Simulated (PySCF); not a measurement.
# C₃H₈S: excited-state calculation

- system: C₃H₈S, SMILES CCCS
- method: TDDFT wB97X-D/def2-SVPD, vertical, IEF-PCM chloroform (non-equilibrium linear response), core orbitals frozen in the response (PySCF 2.14.0)

The geometry comes from this level: PBE0-D3(BJ)/def2-SVP.

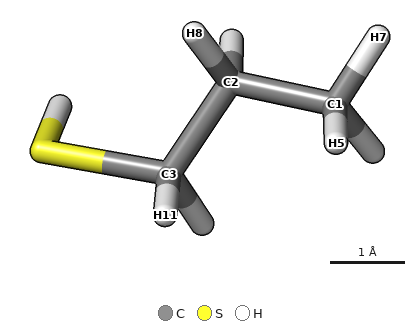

Fig. 1: The input geometry (stick view, seen at a tilt; atoms are numbered from 1 in the order of the input).

Key numbers

- outcome: converged
- total energy: −517.093962 hartree
- HOMO: −8.76 eV
- LUMO: 2.04 eV
- dipole moment: 2.26 D
- mean polarisability: 75.40 a.u.
- lowest excitation: 5.75 eV
- hardware: 1 CPU thread, shared host
- wall time: 15 s
- peak memory: 0.73 GiB

Input file
```
{"job": {"xc": "wB97X-D", "basis": "def2-SVPD", "nstates": 8, "ntriplets": 0, "solvent": "chloroform", "kind": "uv"}, "charge": 0, "multiplicity": 1}
C      1.570226     0.188643     0.045132
C      0.110357     0.514583     0.320464
C     -0.791094    -0.704476     0.214908
S     -2.535751    -0.392344     0.622931
H      1.959412    -0.548242     0.766179
H      1.705713    -0.233500    -0.964011
H      2.201021     1.087652     0.116179
H     -0.004739     0.954915     1.324871
H     -0.241931     1.283663    -0.388983
H     -0.723844    -1.163619    -0.784625
H     -0.478555    -1.478425     0.935463
H     -2.769618     0.490466    -0.371493
```

The first line tells a small driver script what to run in PySCF; the rest is the geometry in Å.

Command:
```bash
OMP_NUM_THREADS=1 python <driver script> task.json out
```

What the program printed
```
coarse grid: 9848 points
cycle   1  E = -517.0192973355  dE =  1.881e-01  |g| = 2.197e-01  |ddm| = 3.855e+00
cycle   2  E = -517.0325055138  dE = -1.321e-02  |g| = 1.301e-01  |ddm| = 6.350e-01
cycle   3  E = -517.0366815912  dE = -4.176e-03  |g| = 2.405e-02  |ddm| = 2.329e-01
cycle   4  E = -517.0368647477  dE = -1.832e-04  |g| = 9.294e-03  |ddm| = 5.172e-02
cycle   5  E = -517.0368910321  dE = -2.628e-05  |g| = 1.862e-03  |ddm| = 2.007e-02
cycle   6  E = -517.0368926598  dE = -1.628e-06  |g| = 6.518e-04  |ddm| = 5.188e-03
final grid: 88352 points
cycle   7  E = -517.0939588442  dE = -6.336e-05  |g| = 3.370e-03  |ddm| = 8.186e-02
cycle   8  E = -517.0939610739  dE = -2.230e-06  |g| = 2.138e-03  |ddm| = 1.129e-02
cycle   9  E = -517.0939622057  dE = -1.132e-06  |g| = 3.505e-04  |ddm| = 3.530e-03
cycle  10  E = -517.0939622535  dE = -4.776e-08  |g| = 1.458e-04  |ddm| = 1.074e-03
cycle  11  E = -517.0939622602  dE = -6.762e-09  |g| = 2.722e-05  |ddm| = 3.300e-04
cycle  12  E = -517.0939622606  dE = -3.994e-10  |g| = 1.134e-05  |ddm| = 1.052e-04
```

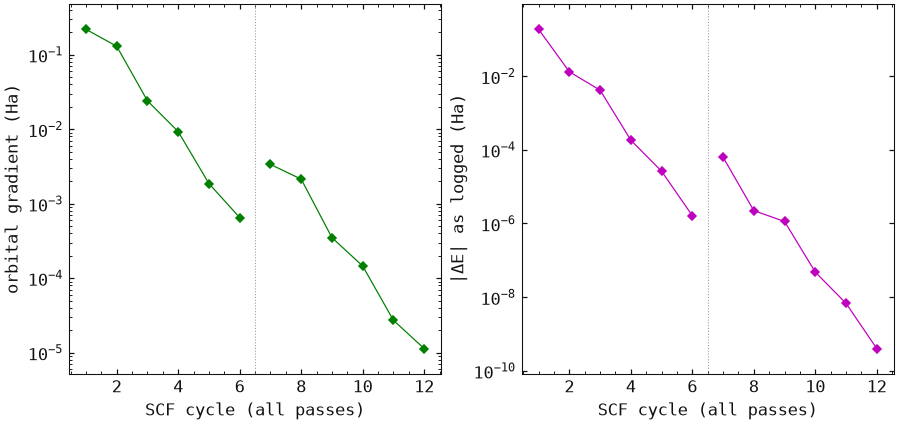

Fig. 2: Convergence of the self-consistent field: orbital gradient and size of the energy change against the SCF cycle. The dotted line marks the change from a coarse to the final integration grid. The first 6 cycles use a coarse grid, the final grid takes over at cycle 7, and the field converges after 12 cycles in all.

```
converged SCF energy = -517.0939622606

Static polarisability (au): isotropic 75.397, principal 67.531 70.923 87.736

Singlet excitations
state   eV       nm        f      main configurations
  1   5.7503    215.6   0.00594   H->L 0.80
  2   6.4285    192.9   0.06694   H->L+1 0.94
  3   7.4629    166.1   0.01666   H->L+2 0.82
  4   7.6789    161.5   0.06240   H->L+4 0.66, H->L+3 0.17
  5   7.9999    155.0   0.03900   H->L+3 0.36, H->L+5 0.30, H->L+2 0.11
  6   8.4306    147.1   0.07129   H-1->L 0.54, H->L+7 0.18
  7   8.5523    145.0   0.09140   H->L+7 0.35, H->L+6 0.25, H-1->L 0.22
  8   8.7405    141.9   0.04763   H->L+5 0.22, H->L+3 0.21, H->L+4 0.15
```

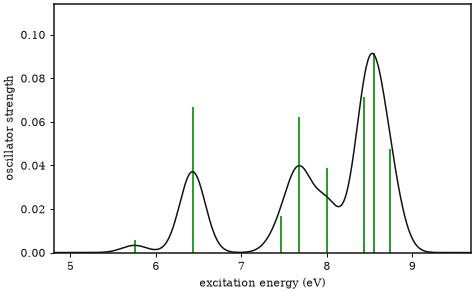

Fig. 3: Computed excitations as sticks (degenerate states added up, dark ones marked on the axis), with a Gaussian envelope of 0.35 eV full width at half maximum, scaled to the tallest. Of the 8 states the lowest lies at 5.75 eV (f = 0.006); the strongest line is at 8.55 eV, or 145 nm (f = 0.091).

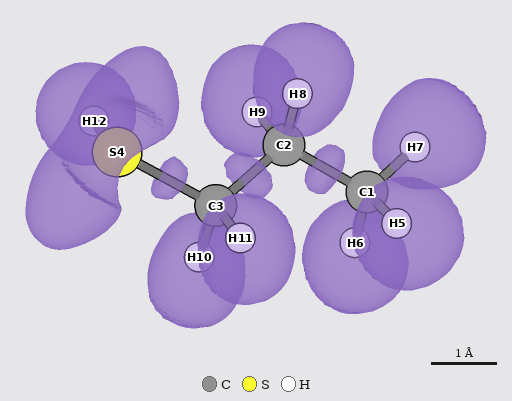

Fig. 4: Isosurface of the electron localisation function at 0.85 (purple), seen at a tilt. Only the valence region is drawn (cores and ρ < 0.01 e/Å³ removed). Profiles from the grid: C–C (1.52 Å): the ELF peaks at about 0.95 between the atoms (localised, shared-pair bonding). C–S (1.82 Å): the ELF peaks at about 0.95 between the atoms, which marks a shared electron pair.

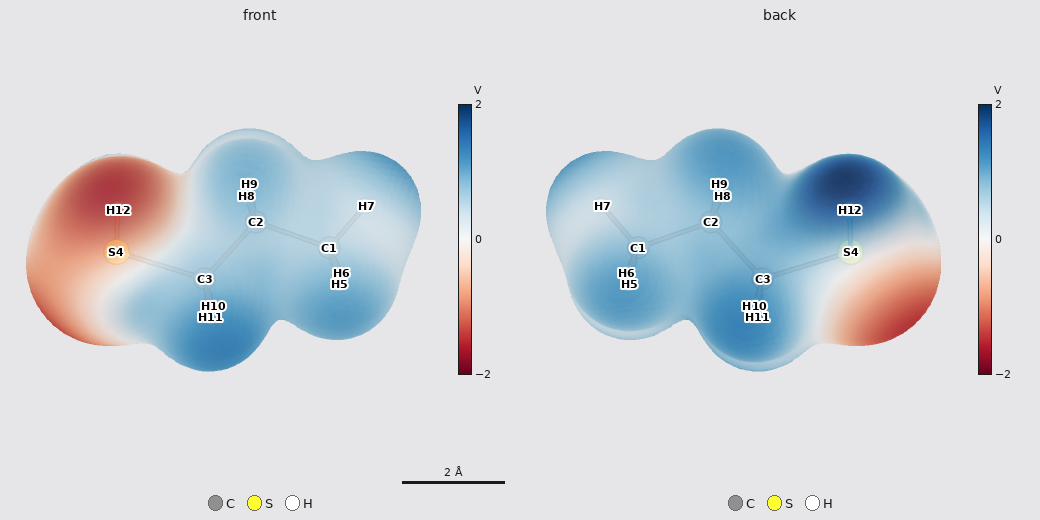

Fig. 5: The electrostatic potential painted on the density surface at 0.004 e/bohr³, seen face on and from behind; the colour scale runs from red (negative) to blue (positive). Its dipole moment is 2.26 D.

Hardware: one thread of Arm Neoverse V1. The machine was shared with other jobs.
